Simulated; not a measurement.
C₂H₇AlS: molecular dynamics (part 5 of 6)

C₂H₇AlS; UKS BHLYP-D4/STO-3G. It belongs to a series of runs on one base structure; here: dynamics from the start.

Geometry of the input (Å):
```
C  -0.5286  1.5744  0.0854
S  1.0061  0.6187  -0.0369
C  0.3697  -0.8780  -0.9636
Al 0.3967  -1.4791  0.8264
H  -0.3484  2.4459  0.7173
H  -1.3368  0.9865  0.5269
H  -0.8470  1.9217  -0.9002
H  1.1295  -1.1686  -1.6870
H  -0.5437  -0.6069  -1.4890
H  1.6077  -2.1797  1.3164
H  -0.8397  -1.2921  1.6248
```

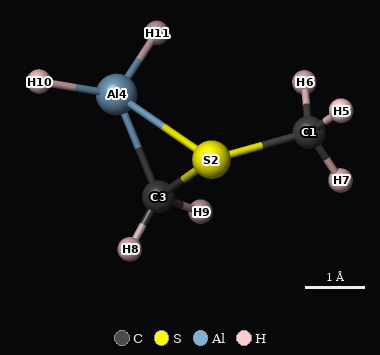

Figure 1. The geometry at step 191 of the log (ball-and-stick view, seen at a tilt; atoms are numbered from 1 in the order of the input).

## Trajectory as extended XYZ, continued
```
11
Properties=species:S:1:pos:R:3:forces:R:3 step=144 time_fs=72.0 energy=-19394.46446 temperature=205.8
C    -0.5029    1.6045    0.1752   -0.2484   1.5068  -0.7495
S     0.9862    0.6525   -0.0899    1.7960  -0.2582   0.3627
C     0.4495   -0.8953   -0.9620    2.0829  -1.7514  -0.7974
Al    0.3564   -1.5258    0.8352   -0.2546   1.0091  -0.6805
H    -0.2970    2.5892    0.6577    0.4299  -0.8496  -0.7111
H    -1.1348    1.1118    0.8745   -1.2549  -0.7504   0.4091
H    -1.0116    1.8002   -0.7868   -0.0615  -0.1552   0.6847
H     1.3201   -1.3467   -1.5695   -1.0882   1.4347   1.4880
H    -0.2561   -0.6786   -1.7324   -1.4021   0.1929  -0.1513
H     1.5806   -2.0147    1.4888    0.2037  -0.3333  -0.0465
H    -0.9242   -1.3309    1.5385   -0.2028  -0.0455   0.1917
11
Properties=species:S:1:pos:R:3:forces:R:3 step=148 time_fs=74.0 energy=-19394.55269 temperature=285.4
C    -0.5073    1.6234    0.1731   -0.7151  -0.6732   0.0684
S     0.9828    0.6473   -0.0923    1.7682   0.2178   0.7352
C     0.4644   -0.8918   -0.9536   -0.6724  -0.8171  -0.3964
Al    0.3576   -1.5319    0.8348   -0.1695   1.0951  -1.0154
H    -0.2711    2.5770    0.6421    0.4831   0.1017  -0.2055
H    -1.1808    1.1198    0.8802   -0.1848   0.0457  -0.5385
H    -0.9921    1.8083   -0.7859   -0.3871   0.0743   0.1530
H     1.2583   -1.3214   -1.5546    0.9577   0.5182   0.2835
H    -0.2653   -0.6540   -1.7144   -1.0436  -0.0599   0.3488
H     1.5793   -1.9905    1.4745    0.5956  -0.5116   0.1754
H    -0.9016   -1.3483    1.5413   -0.6321   0.0089   0.3914
11
Properties=species:S:1:pos:R:3:forces:R:3 step=152 time_fs=76.0 energy=-19394.49718 temperature=246.8
C    -0.5139    1.6405    0.1712   -0.8884  -2.3766   0.4852
S     0.9815    0.6423   -0.0939    1.4425   0.6700   1.0540
C     0.4770   -0.8908   -0.9463   -3.7977   0.4641   0.2128
Al    0.3586   -1.5364    0.8330   -0.0031   0.9617  -0.6638
H    -0.2266    2.5680    0.6184    0.3942   0.8495   0.3074
H    -1.2353    1.1287    0.8672    0.7056   0.6388  -0.9372
H    -0.9869    1.8193   -0.7793   -0.5579   0.2931  -0.4508
H     1.2329   -1.2766   -1.5307    2.7552  -0.5309  -1.3469
H    -0.3125   -0.6321   -1.6825    0.0370  -0.5215   0.9956
H     1.5989   -1.9850    1.4658    0.3747  -0.4357   0.0973
H    -0.9011   -1.3658    1.5581   -0.4622  -0.0124   0.2464
11
Properties=species:S:1:pos:R:3:forces:R:3 step=157 time_fs=78.5 energy=-19394.67050 temperature=402.2
C    -0.5256    1.6527    0.1701    0.5153  -0.7434  -0.7900
S     0.9822    0.6371   -0.0940    0.7361   1.1795   1.3648
C     0.4782   -0.8886   -0.9372   -1.0971  -0.7351  -1.2529
Al    0.3599   -1.5403    0.8296    0.2703   0.5813   0.3504
H    -0.1539    2.5926    0.6010   -0.4517  -0.2853  -0.0110
H    -1.2714    1.1700    0.8081    0.2104   0.1424   0.2347
H    -1.0066    1.8483   -0.7907    0.0007   0.2486  -0.0005
H     1.3219   -1.2372   -1.5561   -0.4082   0.4413   0.2389
H    -0.3709   -0.6319   -1.5940    0.3606  -0.6075   0.3028
H     1.6399   -1.9999    1.4583   -0.3799  -0.1477  -0.2071
H    -0.9215   -1.3891    1.5901    0.2435  -0.0739  -0.2300
11
Properties=species:S:1:pos:R:3:forces:R:3 step=161 time_fs=80.5 energy=-19394.47009 temperature=240.8
C    -0.5336    1.6592    0.1668    1.7738   0.7148  -2.0430
S     0.9839    0.6345   -0.0923    0.0732   1.3872   1.4626
C     0.4742   -0.8889   -0.9335    1.5117  -1.3290  -1.2639
Al    0.3614   -1.5425    0.8272    0.4833   0.3156   0.8257
H    -0.1110    2.6058    0.5884   -0.9911  -0.9189  -0.1596
H    -1.2902    1.2112    0.7663   -0.5590  -0.4853   1.2480
H    -1.0245    1.8826   -0.8020    0.4915   0.0585   0.4583
H     1.3916   -1.1924   -1.5753   -2.3756   0.6280   1.0517
H    -0.4053   -0.6572   -1.5077   -0.2655  -0.3029  -0.8117
H     1.6598   -2.0196    1.4446   -0.7061   0.0033  -0.2982
H    -0.9304   -1.4108    1.6080    0.5637  -0.0712  -0.4699
11
Properties=species:S:1:pos:R:3:forces:R:3 step=165 time_fs=82.5 energy=-19394.52491 temperature=291.3
C    -0.5365    1.6675    0.1573    1.0757  -0.2022  -1.4655
S     0.9856    0.6335   -0.0888   -0.5329   1.4070   1.4304
C     0.4741   -0.8931   -0.9337    0.8327  -0.7431  -0.3122
Al    0.3635   -1.5442    0.8259    0.6511   0.2123   0.6841
H    -0.1033    2.5882    0.5713   -0.7341  -0.1835   0.2302
H    -1.3252    1.2375    0.7666    0.2159  -0.1775   0.6812
H    -1.0254    1.9196   -0.7982    0.4654  -0.0655   0.1522
H     1.3786   -1.1256   -1.5592   -1.7374  -0.0705   0.2283
H    -0.4477   -0.6950   -1.4487   -0.1171  -0.1448  -1.0690
H     1.6543   -2.0399    1.4200   -0.5198  -0.0189  -0.1499
H    -0.9193   -1.4353    1.6089    0.4005  -0.0132  -0.4097
11
Properties=species:S:1:pos:R:3:forces:R:3 step=169 time_fs=84.5 energy=-19394.47608 temperature=257.1
C    -0.5361    1.6750    0.1432   -0.0660  -1.7770  -0.0663
S     0.9868    0.6342   -0.0836   -0.9918   1.2814   1.3028
C     0.4758   -0.8997   -0.9347   -2.8974   0.3457   1.3647
Al    0.3666   -1.5456    0.8256    0.7802   0.2595   0.0785
H    -0.1224    2.5649    0.5633   -0.0478   0.9961   0.7485
H    -1.3518    1.2575    0.7917    1.2396   0.2347  -0.4161
H    -1.0097    1.9549   -0.7899    0.0540  -0.0954  -0.5763
H     1.3063   -1.0618   -1.5388    1.1791  -1.0457  -1.9358
H    -0.4923   -0.7391   -1.4278    0.8476  -0.0790  -0.5615
H     1.6300   -2.0616    1.3899    0.0583  -0.1911   0.1587
H    -0.8938   -1.4606    1.5949   -0.1558   0.0708  -0.0972
11
Properties=species:S:1:pos:R:3:forces:R:3 step=174 time_fs=87.0 energy=-19394.56747 temperature=341.4
C    -0.5353    1.6776    0.1251    0.6366  -0.3837   0.6245
S     0.9865    0.6372   -0.0748   -1.2640   0.9416   0.9938
C     0.4660   -0.9068   -0.9304   -1.9298   0.2833   0.2667
Al    0.3722   -1.5468    0.8252    0.9077   0.2471  -0.4063
H    -0.1510    2.5816    0.5891   -0.0188   0.2820   0.1844
H    -1.3245    1.2916    0.8027    0.6270  -0.2249  -0.5598
H    -0.9868    1.9935   -0.8086   -0.0932  -0.3078  -0.4705
H     1.2692   -1.0342   -1.6094    0.5925  -0.9502  -1.0586
H    -0.5061   -0.7971   -1.4312    0.6714   0.3077  -0.2481
H     1.6044   -2.1002    1.3612    0.5930  -0.3473   0.4245
H    -0.8723   -1.4884    1.5733   -0.7224   0.1522   0.2495
11
Properties=species:S:1:pos:R:3:forces:R:3 step=178 time_fs=89.0 energy=-19394.53148 temperature=320.4
C    -0.5324    1.6779    0.1123    1.8462   1.7823  -0.0724
S     0.9847    0.6409   -0.0662   -1.2068   0.5382   0.6440
C     0.4507   -0.9114   -0.9257    1.4579  -0.1980  -2.1264
Al    0.3781   -1.5475    0.8244    0.9000  -0.0196  -0.0511
H    -0.1747    2.6102    0.6197   -0.1701  -0.7991  -0.6414
H    -1.2749    1.3104    0.7895   -0.8301  -0.9865   0.2043
H    -0.9714    2.0119   -0.8433    0.1038  -0.5978   0.3417
H     1.2685   -1.0534   -1.7146   -1.5183  -0.3751   1.5827
H    -0.4892   -0.8321   -1.4462   -0.4361   0.6505  -0.3483
H     1.6062   -2.1452    1.3549    0.3425  -0.1690   0.3150
H    -0.8827   -1.5048    1.5646   -0.4890   0.1741   0.1519
11
Properties=species:S:1:pos:R:3:forces:R:3 step=182 time_fs=91.0 energy=-19394.51860 temperature=316.6
C    -0.5240    1.6833    0.0994    1.4315   1.6253   0.0549
S     0.9813    0.6453   -0.0568   -0.8868   0.0504   0.2653
C     0.4391   -0.9166   -0.9273    1.6556  -0.2063  -2.7196
Al    0.3854   -1.5482    0.8235    0.7007  -0.3542   0.5153
H    -0.2039    2.6123    0.6283    0.0786  -0.6331  -0.7210
H    -1.2524    1.2940    0.7808   -0.9820  -0.9561   0.0182
H    -0.9526    2.0084   -0.8674    0.0711  -0.5955   0.5325
H     1.2169   -1.0881   -1.7668   -1.2694  -0.0618   2.1755
H    -0.4861   -0.8431   -1.4734   -0.7318   0.7647  -0.0116
H     1.6201   -2.1968    1.3601   -0.2285   0.1917   0.0440
H    -0.9108   -1.5146    1.5611    0.1609   0.1749  -0.1535
11
Properties=species:S:1:pos:R:3:forces:R:3 step=186 time_fs=93.0 energy=-19394.62786 temperature=417.4
C    -0.5113    1.6934    0.0868   -0.3066  -0.8370   1.0687
S     0.9769    0.6499   -0.0470   -0.3478  -0.4945  -0.0980
C     0.4319   -0.9224   -0.9371   -1.1435   0.4507  -1.0770
Al    0.3937   -1.5494    0.8232    0.3580  -0.4749   0.6815
H    -0.2299    2.5936    0.6119    0.4996   0.6007  -0.0125
H    -1.2631    1.2435    0.7698    0.1576  -0.0209  -1.0168
H    -0.9317    1.9830   -0.8739   -0.2061  -0.2556  -0.1123
H     1.1219   -1.1271   -1.7434    0.9762  -0.2263   0.3013
H    -0.5080   -0.8256   -1.4999   -0.0628   0.6311   0.7482
H     1.6262   -2.2418    1.3673   -0.5669   0.4556  -0.1502
H    -0.9336   -1.5179    1.5520    0.6423   0.1711  -0.3329
11
Properties=species:S:1:pos:R:3:forces:R:3 step=191 time_fs=95.5 energy=-19394.58421 temperature=393.4
C    -0.4966    1.7022    0.0754   -1.2235  -2.1118   1.0269
S     0.9708    0.6547   -0.0347    0.4618  -1.1561  -0.4377
C     0.4168   -0.9272   -0.9531   -3.0576   1.3480   1.3926
Al    0.4050   -1.5517    0.8242   -0.0834  -0.1917   0.1799
H    -0.2371    2.6024    0.5915    0.3813   0.8760   0.3142
H    -1.2684    1.1806    0.7041    0.5683   0.7077  -0.8847
H    -0.9160    1.9385   -0.8899   -0.2018   0.1287  -0.5072
H     1.0638   -1.1920   -1.7109    2.5793  -0.4693  -1.6521
H    -0.5380   -0.7709   -1.4940    0.3601   0.2960   0.8457
H     1.6055   -2.2752    1.3690   -0.3203   0.4045  -0.1209
H    -0.9296   -1.5127    1.5239    0.5360   0.1680  -0.1567
11
Properties=species:S:1:pos:R:3:forces:R:3 step=195 time_fs=97.5 energy=-19394.68967 temperature=492.7
C    -0.4886    1.7024    0.0696   -0.5482  -0.2629  -0.2890
S     0.9664    0.6571   -0.0254    1.0496  -1.5394  -0.5357
C     0.3949   -0.9268   -0.9623    0.3193   0.3710   0.0574
Al    0.4140   -1.5540    0.8253   -0.3280   0.2726  -0.5282
H    -0.2270    2.6435    0.5859   -0.2308  -0.5500  -0.3015
H    -1.2521    1.1559    0.6143   -0.4301   0.3127   0.4231
H    -0.9110    1.9064   -0.9215    0.2836   0.2534   0.1219
H     1.1136   -1.2599   -1.7402   -0.1877   0.7743   0.7146
H    -0.5499   -0.7124   -1.4546   -0.1553   0.1064   0.0297
H     1.5748   -2.2851    1.3653    0.2710   0.0916   0.0797
H    -0.9036   -1.5013    1.4943   -0.0434   0.1704   0.2279
11
Properties=species:S:1:pos:R:3:forces:R:3 step=199 time_fs=99.5 energy=-19394.41753 temperature=271.9
C    -0.4824    1.7015    0.0629   -0.1455   0.7351  -1.4083
S     0.9632    0.6577   -0.0165    1.4526  -1.8102  -0.5270
C     0.3733   -0.9250   -0.9710    2.4021  -0.1790  -0.0756
Al    0.4227   -1.5559    0.8257   -0.4811   0.6852  -1.1228
H    -0.2245    2.6668    0.5702   -0.5245  -1.1694  -0.4508
H    -1.2515    1.1429    0.5384   -1.1503  -0.0566   1.3012
H    -0.8957    1.8838   -0.9498    0.5961   0.3794   0.4932
H     1.1614   -1.3008   -1.7482   -1.8806   1.5372   1.6296
H    -0.5673   -0.6492   -1.4130   -0.4346  -0.1074  -0.6265
H     1.5538   -2.2914    1.3646    0.7308  -0.1815   0.2315
H    -0.8789   -1.4831    1.4729   -0.5650   0.1671   0.5555
11
Properties=species:S:1:pos:R:3:forces:R:3 step=203 time_fs=101.5 energy=-19394.48301 temperature=332.6
C    -0.4771    1.7023    0.0520   -1.3287  -0.9254  -1.1115
S     0.9617    0.6561   -0.0082    1.6017  -1.9595  -0.4639
C     0.3583   -0.9234   -0.9798    1.1056   0.6528   1.1489
Al    0.4308   -1.5569    0.8246   -0.6592   0.7633  -1.1082
H    -0.2404    2.6503    0.5394   -0.2621  -0.2234   0.1589
H    -1.2891    1.1314    0.5069   -0.1288   0.6335   0.7851
H    -0.8588    1.8755   -0.9620    0.4060   0.4830   0.0561
H     1.1443   -1.2864   -1.6998   -1.2272   1.1629   0.4250
H    -0.5979   -0.5902   -1.3927    0.3482  -0.6026  -0.5594
H     1.5588   -2.3037    1.3719    0.6051  -0.1044   0.1197
H    -0.8736   -1.4584    1.4715   -0.4604   0.1197   0.5493
11
Properties=species:S:1:pos:R:3:forces:R:3 step=208 time_fs=104.0 energy=-19394.43126 temperature=301.6
C    -0.4766    1.6984    0.0335   -2.1566  -2.3705  -0.2197
S     0.9625    0.6507    0.0016    1.3437  -1.9318  -0.3722
C     0.3425   -0.9176   -0.9843   -2.3275   2.3916   4.0181
Al    0.4397   -1.5566    0.8210   -0.9285   0.4965  -0.3826
H    -0.2721    2.6243    0.5125    0.2262   0.9767   0.8104
H    -1.3393    1.1522    0.5052    0.9250   1.0027  -0.1197
H    -0.7930    1.8905   -0.9785   -0.1223   0.4024  -0.6431
H     1.0771   -1.2149   -1.6339    1.9805  -0.3553  -2.6752
H    -0.6162   -0.5493   -1.3955    0.8193  -0.9201  -0.3124
H     1.5937   -2.3224    1.3855   -0.0950   0.3294  -0.2638
H    -0.8870   -1.4213    1.4971    0.3353  -0.0217   0.1602
11
Properties=species:S:1:pos:R:3:forces:R:3 step=212 time_fs=106.0 energy=-19394.65801 temperature=503.0
C    -0.4836    1.6877    0.0173   -0.9534  -0.0327  -0.0543
S     0.9649    0.6437    0.0091    0.8227  -1.6608  -0.2996
C     0.3236   -0.9053   -0.9751    0.3603   1.3337   2.4451
Al    0.4455   -1.5556    0.8174   -1.0336   0.2976   0.1935
H    -0.2906    2.6364    0.5207    0.2237  -0.1238   0.1352
H    -1.3466    1.2089    0.5030    0.2111   0.1483  -0.1625
H    -0.7425    1.9198   -1.0146   -0.2768   0.0680  -0.0878
H     1.0840   -1.1617   -1.6732    0.5494  -0.0011  -1.1687
H    -0.6002   -0.5532   -1.4131   -0.2091  -0.4244  -0.4429
H     1.6208   -2.3250    1.3866   -0.4612   0.5311  -0.4576
H    -0.8866   -1.3917    1.5264    0.7670  -0.1359  -0.1003
11
Properties=species:S:1:pos:R:3:forces:R:3 step=216 time_fs=108.0 energy=-19394.59424 temperature=464.8
C    -0.4935    1.6767    0.0006    0.7814   2.3573  -0.4288
S     0.9684    0.6347    0.0162    0.1353  -1.1902  -0.2694
C     0.3057   -0.8884   -0.9583    3.4951   0.1775  -0.6690
Al    0.4498   -1.5541    0.8140   -0.9970   0.2582   0.3949
H    -0.3006    2.6447    0.5344    0.2204  -1.0678  -0.5498
H    -1.3477    1.2716    0.4958   -0.9844  -0.8723   0.1247
H    -0.7017    1.9519   -1.0537   -0.3507  -0.3283   0.7528
H     1.1108   -1.1085   -1.7555   -1.6968   0.3795   1.4952
H    -0.5910   -0.5737   -1.4472   -0.9058   0.0543  -0.3221
H     1.6320   -2.3083    1.3709   -0.3641   0.4196  -0.4138
H    -0.8583   -1.3667    1.5529    0.6666  -0.1878  -0.1146
11
Properties=species:S:1:pos:R:3:forces:R:3 step=220 time_fs=110.0 energy=-19394.57206 temperature=457.5
C    -0.5016    1.6725   -0.0175    0.7929   1.9524   0.1699
S     0.9721    0.6241    0.0232   -0.5365  -0.5877  -0.2881
C     0.2976   -0.8704   -0.9430    2.6172   0.2023  -2.5108
Al    0.4528   -1.5522    0.8111   -0.8714   0.3802   0.1112
H    -0.3017    2.6168    0.5297    0.3664  -0.5366  -0.4004
H    -1.3810    1.3049    0.4905   -0.5074  -0.9128  -0.3376
H    -0.6741    1.9727   -1.0675   -0.4821  -0.4279   0.6076
H     1.0803   -1.0422   -1.7883   -1.5449   0.0149   2.0109
H    -0.6112   -0.5941   -1.4912   -0.0778   0.0258   0.6780
H     1.6305   -2.2759    1.3396    0.1481   0.0491  -0.1723
H    -0.8053   -1.3483    1.5762    0.0955  -0.1597   0.1316
11
Properties=species:S:1:pos:R:3:forces:R:3 step=224 time_fs=112.0 energy=-19394.56559 temperature=464.2
C    -0.5074    1.6740   -0.0352   -0.1429  -0.2286   1.2372
S     0.9752    0.6126    0.0299   -1.0874   0.0610  -0.3398
C     0.2975   -0.8515   -0.9350   -0.2937   0.4378  -1.5575
Al    0.4546   -1.5497    0.8083   -0.6818   0.5013  -0.3789
H    -0.2888    2.5706    0.5116    0.4938   0.8582   0.3752
H    -1.4316    1.3051    0.4717    0.8311  -0.4070  -0.9713
H    -0.6645    1.9784   -1.0610   -0.5497  -0.1881  -0.4007
H     0.9961   -0.9755   -1.7515    0.7271  -0.6985   0.0342
H    -0.6357   -0.6135   -1.5104    0.5651   0.0751   1.4987
H     1.6348   -2.2411    1.3012    0.6703  -0.3094   0.0656
H    -0.7481   -1.3358    1.6051   -0.5320  -0.1018   0.4373
11
Properties=species:S:1:pos:R:3:forces:R:3 step=229 time_fs=114.5 energy=-19394.48913 temperature=414.6
C    -0.5150    1.6751   -0.0521    0.4229  -0.5311   1.2663
S     0.9773    0.5982    0.0378   -1.4935   0.8453  -0.3903
C     0.2954   -0.8257   -0.9301   -1.5137  -0.0687   0.9452
Al    0.4556   -1.5456    0.8040   -0.3260   0.2948  -0.2623
H    -0.2486    2.5550    0.5072   -0.0251   0.7614   0.3204
H    -1.4537    1.2833    0.3996    0.8910  -0.1978  -0.4817
H    -0.6803    1.9761   -1.0738   -0.2350  -0.0293  -0.5973
H     0.9402   -0.9304   -1.7186    2.5798  -1.1574  -2.1812
H    -0.6426   -0.6316   -1.4584   -0.2401   0.4915   1.0089
H     1.6744   -2.2126    1.2552    0.4938  -0.2684   0.0355
H    -0.7029   -1.3257    1.6644   -0.5542  -0.1404   0.3363
11
Properties=species:S:1:pos:R:3:forces:R:3 step=233 time_fs=116.5 energy=-19394.60232 temperature=524.4
C    -0.5196    1.6744   -0.0615    2.0865   1.1030   0.1468
S     0.9770    0.5876    0.0437   -1.4862   1.4950  -0.3407
C     0.2895   -0.8050   -0.9243    2.0090  -1.3516  -1.1214
Al    0.4558   -1.5418    0.8001   -0.0073  -0.1060   0.5383
H    -0.2159    2.5744    0.5169   -0.8173  -0.4744  -0.4277
H    -1.4357    1.2554    0.3196   -0.3289  -0.4993   0.5661
H    -0.7038    1.9719   -1.1075    0.2796  -0.1538   0.3916
H     0.9899   -0.9403   -1.7675   -0.3393  -0.5654   0.6145
H    -0.6563   -0.6265   -1.3718   -1.1724   0.7617  -0.0542
H     1.7277   -2.2007    1.2193   -0.2006   0.0473  -0.1428
H    -0.6893   -1.3236    1.7267   -0.0231  -0.2566  -0.1705
11
Properties=species:S:1:pos:R:3:forces:R:3 step=237 time_fs=118.5 energy=-19394.42503 temperature=388.0
C    -0.5180    1.6768   -0.0705    2.1891   1.0131  -0.4854
S     0.9749    0.5787    0.0492   -1.1554   2.0831  -0.2328
C     0.2889   -0.7881   -0.9218    2.2460  -2.0162  -2.4369
Al    0.4560   -1.5380    0.7969    0.2375  -0.4098   1.1730
H    -0.2125    2.5793    0.5127   -1.0828  -0.6660  -0.4666
H    -1.4265    1.2093    0.2580   -0.5073  -0.3312   0.9647
H    -0.7175    1.9624   -1.1288    0.6169  -0.1120   0.7621
H     1.0323   -0.9723   -1.7997   -2.0750   0.0513   1.9028
H    -0.7087   -0.5939   -1.2831   -0.1357   0.4646  -0.3392
H     1.7746   -2.1873    1.1776   -0.7287   0.2570  -0.2141
H    -0.6767   -1.3313    1.7835    0.3953  -0.3338  -0.6276
```

The BHLYP-D4/STO-3G dynamics run behind this (11 atoms in its input) needed 14 min of wall time on one thread of Arm Neoverse V1, with a peak memory of 0.13 GiB. Command: `dft run input.yaml --threads 1 --pin off --max-ram 2048MiB --backend cpu --events-out ev --progress --plain --runs-dir out`. The host was shared with other jobs. The program was a development build.
